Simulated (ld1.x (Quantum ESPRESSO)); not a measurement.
## Nb: pseudopotential generation

- system: niobium (Nb, Z = 41), core [Kr], reference valence 4d4 5s0 5p0 (an ion of charge +1), valence charge 5.
- method: ultrasoft potential, BLYP, fully relativistic, made with ld1.x (Quantum ESPRESSO) 7.5

## The input
```
 &input
   title='Nb', zed=41., rel=2, dft='BLYP', iswitch=3,
   config='[Kr] 4d4 5s0 5p0', rel_dist='average',
   nld=5, rlderiv=3.30, eminld=-3.0, emaxld=5.0, deld=0.02
 /
 &inputp
   pseudotype=3, tm=.true., lloc=-1, rcloc=1.35,
   nlcc=.true., new_core_ps=.true.,
   which_augfun='PSQ', rmatch_augfun=0.50,
   file_pseudopw='Nb.UPF', file_wfcaegen='ae.wfc', file_wfcncgen='nc.wfc', file_beta='beta', file_chi='chi', file_wfcusgen='us.wfc'
 /
6
5S  1  0   0.00   0.00  2.50  3.00  0.0
5S  1  0   0.00   4.30  2.50  3.00  0.0
5P  2  1   0.00   0.00  2.40  3.05  0.0
5P  2  1   0.00  -0.10  2.40  3.05  0.0
4D  3  2   4.00   0.00  0.50  0.55  0.0
4D  3  2   0.00   0.45  0.50  0.55  0.0
 &test
   configts(1)='4d4 5s0 5p0'
 /
```

Hardware: 1 CPU thread, shared host.

Run as:
```bash
ld1.x < Nb.in > Nb.out
```

## Output
```
     Program LD1 v.7.5
     --------------------------- All-electron run ----------------------------

     Nb
     dirac relativistic calculation

     atomic number is 41.00
     dft =BLYP   lsd =0 sic =0 latt =0  beta=0.20 tr2=1.0E-14
     Exchange-correlation= BLYP
                           (   1   3   1   3   0   0   0)
     mesh =1227 r(mesh) = 100.62774 a.u. xmin = -7.00 dx = 0.01250
     1 Ry =  13.60569312 eV, c = 137.03599908

     n l j   nl                  e(Ry)          e(Ha)          e(eV)
     Spin orbit split results
     1 0 0.5 1S 1( 2.00)     -1382.5147      -691.2574    -18810.0710
     2 0 0.5 2S 1( 2.00)      -193.7416       -96.8708     -2635.9888
     2 1 0.5 2P 1( 2.00)      -177.8602       -88.9301     -2419.9112
     2 1 1.5 2P 1( 4.00)      -170.8159       -85.4079     -2324.0687
     3 0 0.5 3S 1( 2.00)       -32.6943       -16.3471      -444.8281
     3 1 0.5 3P 1( 2.00)       -26.7162       -13.3581      -363.4924
     3 1 1.5 3P 1( 4.00)       -25.5753       -12.7876      -347.9696
     4 0 0.5 4S 1( 2.00)        -4.7589        -2.3794       -64.7476
     4 1 0.5 4P 1( 2.00)        -3.1106        -1.5553       -42.3218
     4 1 1.5 4P 1( 4.00)        -2.9555        -1.4778       -40.2117
     3 2 1.5 3D 1( 4.00)       -15.0124        -7.5062      -204.2539
     3 2 2.5 3D 1( 6.00)       -14.8000        -7.4000      -201.3642
     4 2 1.5 4D 1( 1.60)        -0.6887        -0.3444        -9.3703
     4 2 2.5 4D 1( 2.40)        -0.6765        -0.3383        -9.2044
     5 0 0.5 5S 1( 0.00)        -0.7015        -0.3507        -9.5444
     5 1 0.5 5P 1( 0.00)        -0.4383        -0.2191        -5.9627
     5 1 1.5 5P 1( 0.00)        -0.4265        -0.2133        -5.8029
     Averaged results
     1 0     1S 1( 2.00)     -1382.5147      -691.2574    -18810.0710
     2 0     2S 1( 2.00)      -193.7416       -96.8708     -2635.9888
     2 1     2P 1( 6.00)      -173.1640       -86.5820     -2356.0162
     3 0     3S 1( 2.00)       -32.6943       -16.3471      -444.8281
     3 1     3P 1( 6.00)       -25.9556       -12.9778      -353.1439
     4 0     4S 1( 2.00)        -4.7589        -2.3794       -64.7476
     4 1     4P 1( 6.00)        -3.0072        -1.5036       -40.9151
     3 2     3D 1(10.00)       -14.8849        -7.4425      -202.5201
     4 2     4D 1( 4.00)        -0.6814        -0.3407        -9.2708
     5 0     5S 1( 0.00)        -0.7015        -0.3507        -9.5444
     5 1     5P 1( 0.00)        -0.4304        -0.2152        -5.8561

     final scf error:  8.6E-15 reached in  24 iterations

     Etot =   -7640.782107 Ry,   -3820.391053 Ha, -103958.136562 eV

     Ekin =    7909.765029 Ry,    3954.882515 Ha,  107617.835662 eV
     Encl =  -18432.409413 Ry,   -9216.204706 Ha, -250785.705984 eV
     Eh   =    3120.398928 Ry,    1560.199464 Ha,   42455.190236 eV
     Exc  =    -238.536651 Ry,    -119.268326 Ha,   -3245.456477 eV

     normalization and overlap integrals

     s(1S/1S) =  1.000000  <r> =   0.0361  <r2> =    0.0018  r(max) =   0.0235
     s(2S/2S) =  1.000000  <r> =   0.1577  <r2> =    0.0294  r(max) =   0.1335
     s(2P/2P) =  1.000000  <r> =   0.1346  <r2> =    0.0222  r(max) =   0.1040
     s(2P/2P) =  1.000000  <r> =   0.1391  <r2> =    0.0236  r(max) =   0.1080
     s(3S/3S) =  1.000000  <r> =   0.4432  <r2> =    0.2253  r(max) =   0.3961
     s(3P/3P) =  1.000000  <r> =   0.4387  <r2> =    0.2244  r(max) =   0.3815
     s(3P/3P) =  1.000000  <r> =   0.4493  <r2> =    0.2351  r(max) =   0.3912
     s(4S/4S) =  1.000000  <r> =   1.1587  <r2> =    1.5243  r(max) =   1.0371
     s(4P/4P) =  1.000000  <r> =   1.2819  <r2> =    1.8887  r(max) =   1.1040
     s(4P/4P) =  1.000000  <r> =   1.3138  <r2> =    1.9845  r(max) =   1.1319
     s(3D/3D) =  1.000000  <r> =   0.4311  <r2> =    0.2243  r(max) =   0.3325
     s(3D/3D) =  1.000000  <r> =   0.4346  <r2> =    0.2278  r(max) =   0.3367
     s(4D/4D) =  1.000000  <r> =   2.0628  <r2> =    5.2381  r(max) =   1.4902
     s(4D/4D) =  1.000000  <r> =   2.0869  <r2> =    5.3627  r(max) =   1.5090
     s(5S/5S) =  1.000000  <r> =   3.3905  <r2> =   13.0141  r(max) =   2.9269
     s(5P/5P) =  1.000000  <r> =   4.2554  <r2> =   20.5967  r(max) =   3.6198
     s(5P/5P) =  1.000000  <r> =   4.3460  <r2> =   21.4693  r(max) =   3.7115

     ------------------------ End of All-electron run ------------------------

     --------------------- Generating US pseudopotential ---------------------

      Generating local potential from pseudized AE potential:
      Matching radius rcloc =   1.3500

      Local pseudo, rcloc= 1.365 Estimated cut-off energy=    13.15 Ry

      Computing core charge for nlcc:

       r > 1.63 : true rho core
      Core charge pseudized with two Bessel functions
      Integrated core pseudo-charge :  11.55

     Fully relativistic calculation: |psi|^2

     Wfc 5S LC norm =  0.99996592 SC norm =  0.00003223 missing  0.00000185

     Wfc 5P LC norm =  0.99997832 SC norm =  0.00002148 missing  0.00000020

     Wfc 5P LC norm =  0.99997907 SC norm =  0.00001769 missing  0.00000323

     Wfc 4D LC norm =  0.99990717 SC norm =  0.00009280 missing  0.00000003

     Wfc 4D LC norm =  0.99990910 SC norm =  0.00008955 missing  0.00000135
      Wfc-us  5S rcutus= 2.964  Estimated cut-off energy=     5.08 Ry
      Wfc-us  5S rcutus= 2.964  Estimated cut-off energy=    13.88 Ry
      Wfc-us  5P rcutus= 3.039  Estimated cut-off energy=     7.76 Ry
      Wfc-us  5P rcutus= 3.039  Estimated cut-off energy=     7.71 Ry
      Wfc-us  5P rcutus= 3.039  Estimated cut-off energy=     8.18 Ry
      Wfc-us  5P rcutus= 3.039  Estimated cut-off energy=     8.10 Ry
      Wfc-us  4D rcutus= 0.555  Estimated cut-off energy=   545.95 Ry
      Wfc-us  4D rcutus= 0.555  Estimated cut-off energy=  4066.74 Ry
      Wfc-us  4D rcutus= 0.555  Estimated cut-off energy=   566.27 Ry
      Wfc-us  4D rcutus= 0.555  Estimated cut-off energy=   558.06 Ry

     Q pseudized with Bessel functions
     Expected ecutrho=   29693.6220 due to l1=  1   l2=  2

       Warning: n=3, l=2 expected 0 nodes, found 1
       Setting wfc to zero for this iteration
       (This warning will only be printed once per wavefunction)

       Zero norm: self consistency problem; state:  1 (l=  2, j=1.5)
       Zero norm: self consistency problem; state:  2 (l=  2, j=2.5)

     ------------------- End of pseudopotential generation -------------------

     --------------------------- All-electron run ----------------------------

     Nb
     dirac relativistic calculation

     atomic number is 41.00
     dft =BLYP   lsd =0 sic =0 latt =0  beta=0.20 tr2=1.0E-14
     Exchange-correlation= BLYP
                           (   1   3   1   3   0   0   0)
     mesh =1227 r(mesh) = 100.62774 a.u. xmin = -7.00 dx = 0.01250
     1 Ry =  13.60569312 eV, c = 137.03599908

     n l j   nl                  e(Ry)          e(Ha)          e(eV)
     Spin orbit split results
     1 0 0.5 1S 1( 2.00)     -1382.5147      -691.2574    -18810.0710
     2 0 0.5 2S 1( 2.00)      -193.7416       -96.8708     -2635.9888
     2 1 0.5 2P 1( 2.00)      -177.8602       -88.9301     -2419.9112
     2 1 1.5 2P 1( 4.00)      -170.8159       -85.4079     -2324.0687
     3 0 0.5 3S 1( 2.00)       -32.6943       -16.3471      -444.8281
     3 1 0.5 3P 1( 2.00)       -26.7162       -13.3581      -363.4924
     3 1 1.5 3P 1( 4.00)       -25.5753       -12.7876      -347.9696
     4 0 0.5 4S 1( 2.00)        -4.7589        -2.3794       -64.7476
     4 1 0.5 4P 1( 2.00)        -3.1106        -1.5553       -42.3218
     4 1 1.5 4P 1( 4.00)        -2.9555        -1.4778       -40.2117
     3 2 1.5 3D 1( 4.00)       -15.0124        -7.5062      -204.2539
     3 2 2.5 3D 1( 6.00)       -14.8000        -7.4000      -201.3642
     4 2 1.5 4D 1( 1.60)        -0.6887        -0.3444        -9.3703
     4 2 2.5 4D 1( 2.40)        -0.6765        -0.3383        -9.2044
     5 0 0.5 5S 1( 0.00)        -0.7015        -0.3507        -9.5444
     5 1 0.5 5P 1( 0.00)        -0.4383        -0.2191        -5.9627
     5 1 1.5 5P 1( 0.00)        -0.4265        -0.2133        -5.8029
     Averaged results
     1 0     1S 1( 2.00)     -1382.5147      -691.2574    -18810.0710
     2 0     2S 1( 2.00)      -193.7416       -96.8708     -2635.9888
     2 1     2P 1( 6.00)      -173.1640       -86.5820     -2356.0162
     3 0     3S 1( 2.00)       -32.6943       -16.3471      -444.8281
     3 1     3P 1( 6.00)       -25.9556       -12.9778      -353.1439
     4 0     4S 1( 2.00)        -4.7589        -2.3794       -64.7476
     4 1     4P 1( 6.00)        -3.0072        -1.5036       -40.9151
     3 2     3D 1(10.00)       -14.8849        -7.4425      -202.5201
     4 2     4D 1( 4.00)        -0.6814        -0.3407        -9.2708
     5 0     5S 1( 0.00)        -0.7015        -0.3507        -9.5444
     5 1     5P 1( 0.00)        -0.4304        -0.2152        -5.8561

     final scf error:  8.6E-15 reached in  24 iterations

     Etot =   -7640.782107 Ry,   -3820.391053 Ha, -103958.136562 eV

     Ekin =    7909.765029 Ry,    3954.882515 Ha,  107617.835662 eV
     Encl =  -18432.409413 Ry,   -9216.204706 Ha, -250785.705984 eV
     Eh   =    3120.398928 Ry,    1560.199464 Ha,   42455.190236 eV
     Exc  =    -238.536651 Ry,    -119.268326 Ha,   -3245.456477 eV

     normalization and overlap integrals

     s(1S/1S) =  1.000000  <r> =   0.0361  <r2> =    0.0018  r(max) =   0.0235
     s(2S/2S) =  1.000000  <r> =   0.1577  <r2> =    0.0294  r(max) =   0.1335
     s(2P/2P) =  1.000000  <r> =   0.1346  <r2> =    0.0222  r(max) =   0.1040
     s(2P/2P) =  1.000000  <r> =   0.1391  <r2> =    0.0236  r(max) =   0.1080
     s(3S/3S) =  1.000000  <r> =   0.4432  <r2> =    0.2253  r(max) =   0.3961
     s(3P/3P) =  1.000000  <r> =   0.4387  <r2> =    0.2244  r(max) =   0.3815
     s(3P/3P) =  1.000000  <r> =   0.4493  <r2> =    0.2351  r(max) =   0.3912
     s(4S/4S) =  1.000000  <r> =   1.1587  <r2> =    1.5243  r(max) =   1.0371
     s(4P/4P) =  1.000000  <r> =   1.2819  <r2> =    1.8887  r(max) =   1.1040
     s(4P/4P) =  1.000000  <r> =   1.3138  <r2> =    1.9845  r(max) =   1.1319
     s(3D/3D) =  1.000000  <r> =   0.4311  <r2> =    0.2243  r(max) =   0.3325
     s(3D/3D) =  1.000000  <r> =   0.4346  <r2> =    0.2278  r(max) =   0.3367
     s(4D/4D) =  1.000000  <r> =   2.0628  <r2> =    5.2381  r(max) =   1.4902
     s(4D/4D) =  1.000000  <r> =   2.0869  <r2> =    5.3627  r(max) =   1.5090
     s(5S/5S) =  1.000000  <r> =   3.3905  <r2> =   13.0141  r(max) =   2.9269
     s(5P/5P) =  1.000000  <r> =   4.2554  <r2> =   20.5967  r(max) =   3.6198
     s(5P/5P) =  1.000000  <r> =   4.3460  <r2> =   21.4693  r(max) =   3.7115

     ------------------------ End of All-electron run ------------------------

     Computing logarithmic derivative in   3.29596

 %%%%%%%%%%%%%%%%%%%%%%%%%%%%%%%%%%%%%%%%%%%%%%%%%%%%%%%%%%%%%%%%%%%%%%%%%%%%%%
     Error in routine chargeps (1):
     negative rho
 %%%%%%%%%%%%%%%%%%%%%%%%%%%%%%%%%%%%%%%%%%%%%%%%%%%%%%%%%%%%%%%%%%%%%%%%%%%%%%

     stopping ...
```

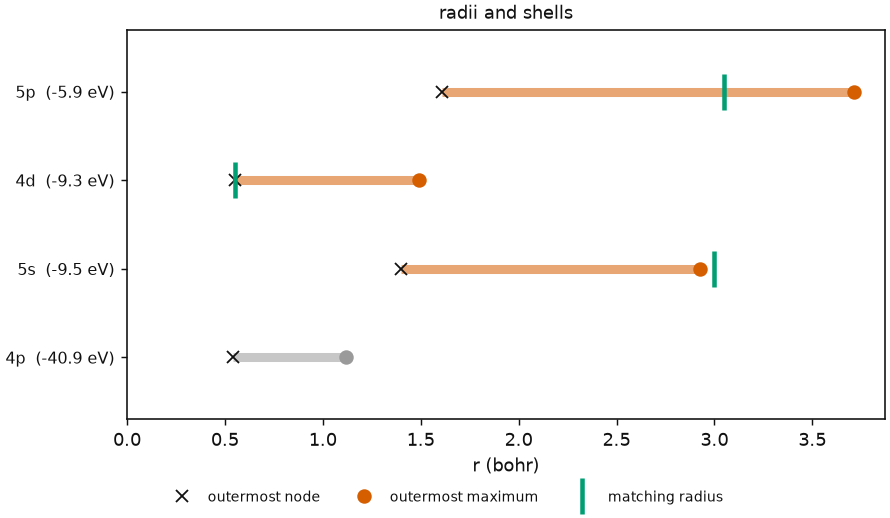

**Figure 1.** Outer shells of the all-electron reference atom: each bar runs from the outermost node (or the nucleus) to the outermost maximum of u(r); the tick is the radius chosen for the pseudo-wave. Shells without a tick have no pseudo-wave of their own. Levels, nodes and maxima are from ld1.x, scalar-relativistic.

- Radii against the shells: 5s: 3.00 bohr, outside the maximum; 4d: 0.55 bohr, inside the outermost node; 5p: 3.05 bohr, between node and maximum.

## Outcome

- outcome: ended with an error
- wall time: 1.5 s

## Diagnosis

The generator stopped with the message “chargeps: negative rho”. In words: the spherical valence density built from the smooth waves and the augmentation charge turned negative at some radius. The 4d radius (0.550 bohr) lies inside the outermost all-electron node (0.553 bohr).
